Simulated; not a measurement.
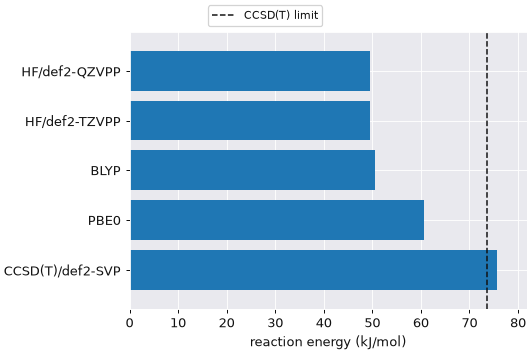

Electronic reaction energy of Si₂NH₇O₆ (O[Si](O)(O)N[Si](O)(O)O) + H₂ ([H][H]) → SiH₄O₃ (O[SiH](O)O) + SiNH₅O₃ (N[Si](O)(O)O) (SMILES in brackets) at several levels (functionals in def2-TZVPP unless a basis is named), isolated molecules at PBE0-D4 triple-zeta geometries, minima by their frequencies, no zero-point or thermal terms. The line is frozen-core CCSD(T) at the basis limit (MP2 extrapolated from triple and quadruple zeta, plus CCSD(T) less MP2 in a smaller set). The distance of CCSD(T)/def2-SVP to the limit includes basis error.

Q: What do zero-point energy and temperature add?

A: Zero-point change 15.6 kJ/mol; at 298.15 K and 1 bar the CCSD(T) limit plus thermal terms gives an enthalpy of reaction of 84.6 and a free energy of 66.7 kJ/mol (harmonic PBE0-D4 modes, ideal gas).

Q: Give the values.

A:
```
           level  kJ/mol  less CCSD(T) limit
   HF/def2-QZVPP    49.5               −24.0
   HF/def2-TZVPP    49.6               −23.9
            BLYP    50.5               −23.0
            PBE0    60.6               −13.0
CCSD(T)/def2-SVP    75.7                 2.2
   CCSD(T) limit    73.5                 0.0
```

Note: one conformer of each flexible molecule.
